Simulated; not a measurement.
**C3H5ClS: density, localisation and related maps**

Input file:

```
crystal:
  periodic: [false, false, false]
  atoms:
    - { symbol: C, position_ang: [-0.8453, -1.3377, -0.6397] }
    - { symbol: S, position_ang: [0.8129, -1.1549, -0.0815] }
    - { symbol: C, position_ang: [0.6644, 0.2897, 0.8556] }
    - { symbol: C, position_ang: [0.8505, 1.5474, 0.3963] }
    - { symbol: Cl, position_ang: [0.9945, 1.9949, -1.2527] }
    - { symbol: H, position_ang: [-1.1714, -0.4162, -1.2671] }
    - { symbol: H, position_ang: [-0.9709, -2.1953, -1.2525] }
    - { symbol: H, position_ang: [-1.538, -1.3466, 0.1932] }
    - { symbol: H, position_ang: [0.5742, 0.1635, 1.9812] }
    - { symbol: H, position_ang: [0.7121, 2.4041, 1.0702] }
basis:
  gaussian: { orbitals: def2-mTZVP }
hamiltonian:
  xc: pbe0
  dispersion: d4
relax:
  f_tol: 0.015
  max_steps: 40
output:
  orbitals: {}
```

Command:

```sh
dft run input.yaml --threads 2 --pin off --max-ram 3072MiB --backend cpu --events-out ev --progress --plain --runs-dir out
```

The fields are those of the relaxed geometry.

Computed with an electronic-structure code, RKS PBE0-D4/def2-mTZVP.

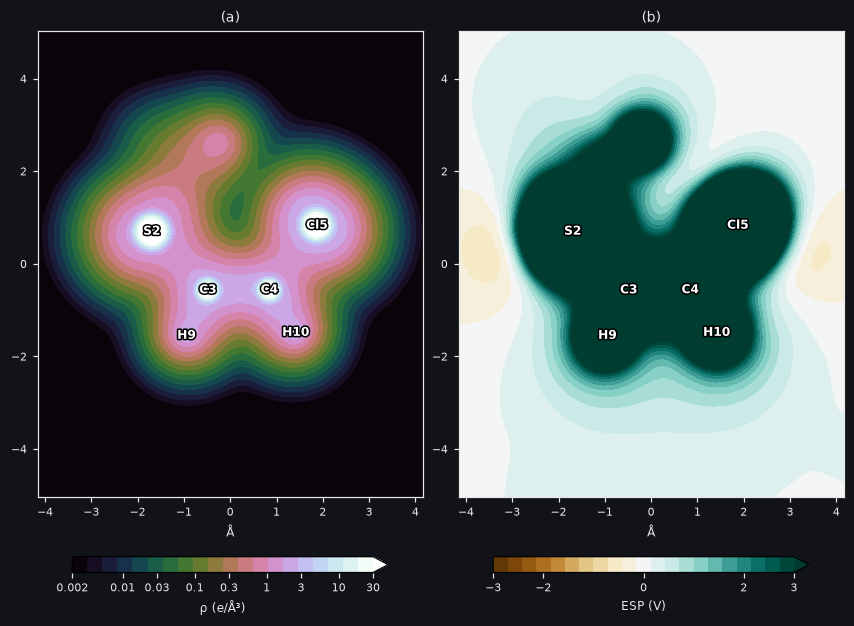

Figure 1. (a) electron density; (b) molecular electrostatic potential on the plane of atoms S2, C3 and H9.

**Describe what can be read from this map.**

- The section cuts through S, C, Cl and H sites.
- C–C (1.33 Å): ρ is about 2.3 e/Å³ halfway.
- C–Cl (1.74 Å): ρ is about 1.4 e/Å³ halfway.
- C–S (1.75 Å): ρ at the midpoint is about 1.3 e/Å³.
- C–H (1.08 Å): the density is about 2.1 e/Å³ at the midpoint.
- In this plane, outside the dense part of the molecule, the potential is most negative (−0.6 V) near S2.

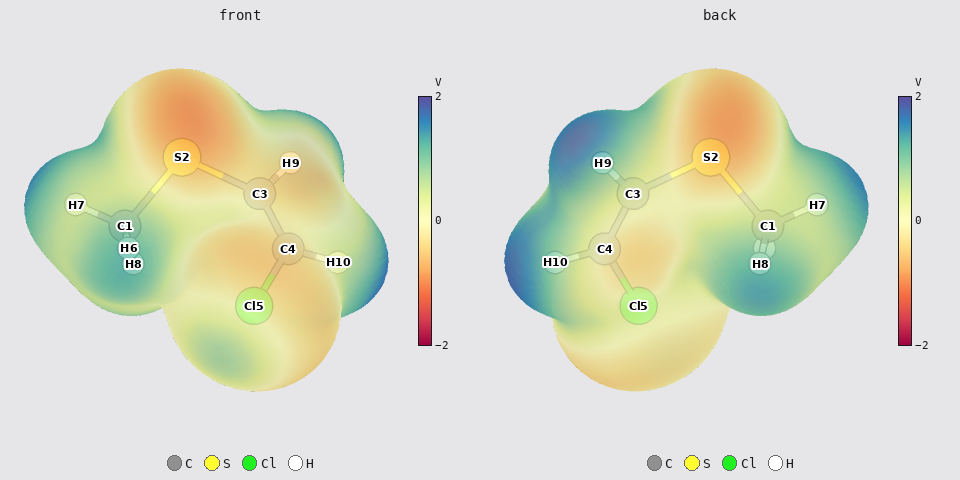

Figure 2. The electrostatic potential painted on the density surface at 0.004 e/bohr³, seen from the front and from behind; the colour scale runs from red (negative) to blue (positive).

**Describe the electrostatic potential map.**

The most negative region (about −0.9 V) lies over S2, the most positive (about +1.8 V) over H9 and H10. Cl5 shows a σ-hole: about +0.9 V at the tip opposite its bond, against about −0.2 V on its flanks.

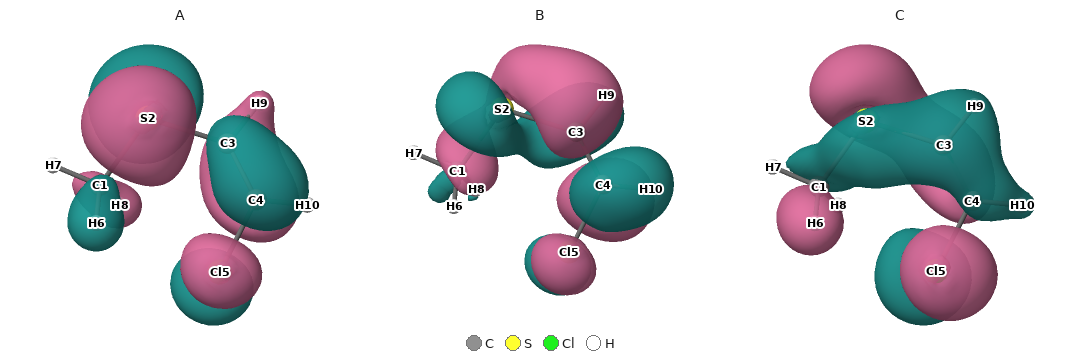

Figure 3. Three frontier orbitals at ±0.08 Å⁻³ᐟ² (teal and pink are the two phases), in no order.

**Which picture is the HOMO−1, the HOMO and the LUMO?**

C is the HOMO−1 (−8.33 eV). Its weight (Hirshfeld) is mainly on S2 (about 30 %), Cl5 (about 25 %), C3 (about 20 %) and C4 (about 10 %). A is the HOMO (−6.36 eV). Its weight (Hirshfeld) is mainly on S2 (about 50 %), C4 (about 20 %), C3 (about 10 %) and Cl5 (about 10 %). B is the LUMO (−0.36 eV). By Hirshfeld shares it lies mainly on C4 (about 30 %), C3 (about 30 %), S2 (about 15 %) and Cl5 (about 10 %).

**What is the HOMO–LUMO gap?**

6.00 eV between the orbital energies.

Cost: the PBE0-D4/def2-mTZVP relaxation behind this (10 atoms in its input) took 75 s on 2 threads of Arm Neoverse V1, with a peak memory of 0.26 GiB. The host was shared, and the program was a development build.
